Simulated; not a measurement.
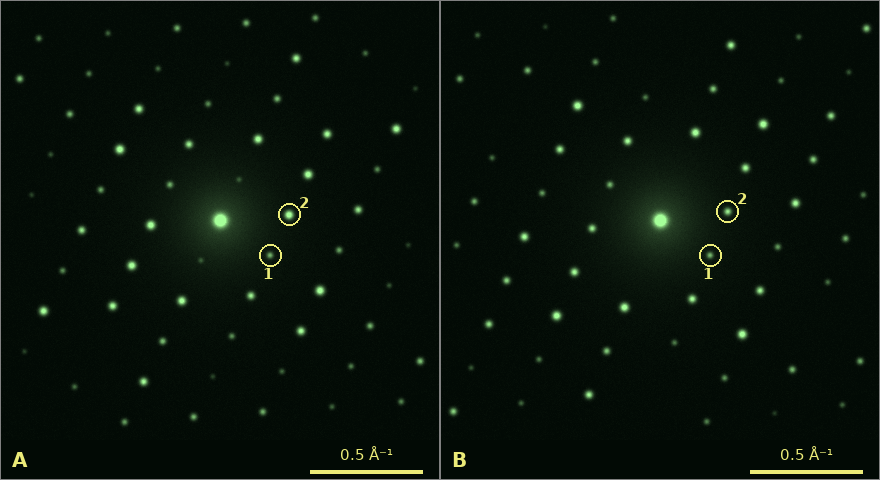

Kinematic electron diffraction patterns (120 kV, B = 0.5 Å², same scale) along [011] of the run's own cell, for the start and the end of one relaxation of Sn3Sb2Au3 with the program, DFT, PAW plane waves, r2scan. k mesh 5×5×5. The start is a generated model structure, and the relaxation ends in the nearest stationary point of its symmetry, not necessarily the ground state. Spot 1 is 0 -1 1 and spot 2 is 1 -1 1 in both.

Start structure:

```
Sn Au Sb
1.0
     5.92638    0.00000    0.00000
    -2.96319    5.13239    0.00000
    -2.96319    1.71080    6.85896
Sn Au Sb
3 3 2
Direct
  0.50000 0.50000 0.50000
  0.08070 0.91930 0.24210
  0.91930 0.08070 0.75790
  0.50000 0.00000 0.00000
  0.00000 0.50000 0.00000
  0.50000 0.50000 0.00000
  0.24230 0.75770 0.72690
  0.75770 0.24230 0.27310
```

Which pattern belongs to the start structure, and which to the relaxed one?

A is the start: its cell gives d(1) = 3.633 Å, d(2) = 3.211 Å and an angle of 39.4°. B is the relaxed structure, with d(1) = 3.634 Å (+0.0 %), d(2) = 3.258 Å (+1.5 %) and 42.3°.

Name reflections whose intensity changes strongly on relaxation.

0 3 -3 fades out of sight; 4 -1 1 comes into sight; 2 -3 3 goes from 0.33 to 12 % of the strongest spot; 3 -2 2 goes from 5.6 to 26 % of the strongest spot; 1 -1 1 goes from 94 to 34 % of the strongest spot.

What did the relaxation do to the structure and the energy?

The volume changed by -5.0 % to 24.78 Å³ an atom; with the mean shift removed, the atoms moved by up to 0.41 Å relative to the cell; the space group stayed R-3m (No. 166); the free energy fell by 200 meV an atom. Relaxed cell: a = 5.579 Å, b = 5.579 Å, c = 8.028 Å, α = 69.67°, β = 110.33°, γ = 120.00°.

Timing: the run behind this (8 atoms in its input) needed 4.2 min of wall time on 2 threads (processor not recorded). The command was `dft run input.yaml --threads 2 --pin off --max-ram 2560MiB --backend cpu --events-out ev --progress --plain --runs-dir out`. The program was a development build.
